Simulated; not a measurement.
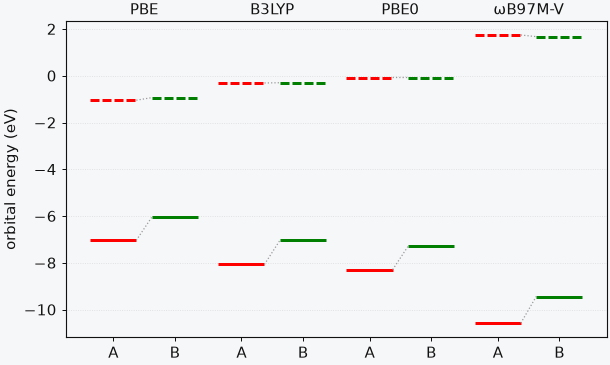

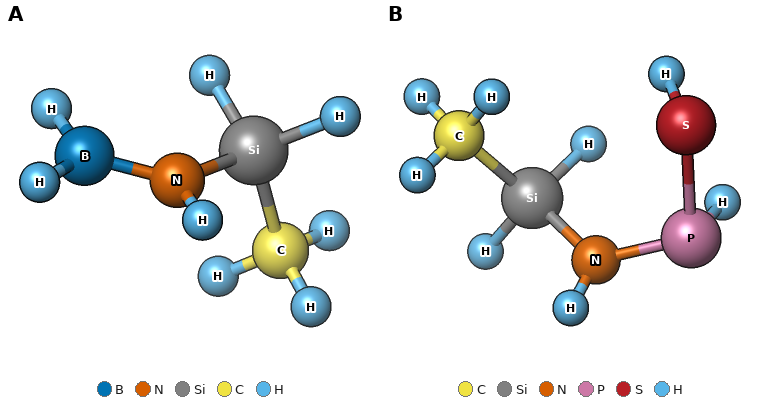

One change: A, CH₈BNSi (SMILES BN[SiH2]C), becomes B, CH₈NPSSi (SMILES C[SiH2]NPS). BH₂ on N is replaced by PH₂S (bound through P). HOMO (solid) and LUMO (dashed) computed in def2-TZVPP at PBE0-D4/def2-TZVP geometries, both minima by their frequencies, gas phase. Empty levels above zero depend strongly on the basis.

### What does the change do to HOMO and LUMO?

PBE: the HOMO rises by 0.98 eV, the LUMO rises by 0.11 eV, and the separation goes from 5.99 to 5.12 eV. B3LYP: the HOMO rises by 1.03 eV, the LUMO hardly moves, and the separation goes from 7.76 to 6.74 eV. PBE0: the HOMO rises by 1.00 eV, the LUMO hardly moves, and the separation goes from 8.22 to 7.22 eV. ωB97M-V: the HOMO rises by 1.14 eV, the LUMO falls by 0.07 eV, and the separation goes from 12.32 to 11.11 eV.

### Do the functionals agree on the effect?

Not on every direction; the HOMO shift lies between 0.98 and 1.14 eV and the LUMO shift between −0.07 and 0.11 eV, while the separations themselves differ by up to 6.3 eV between functionals.

Caveats: one conformer of each flexible molecule.
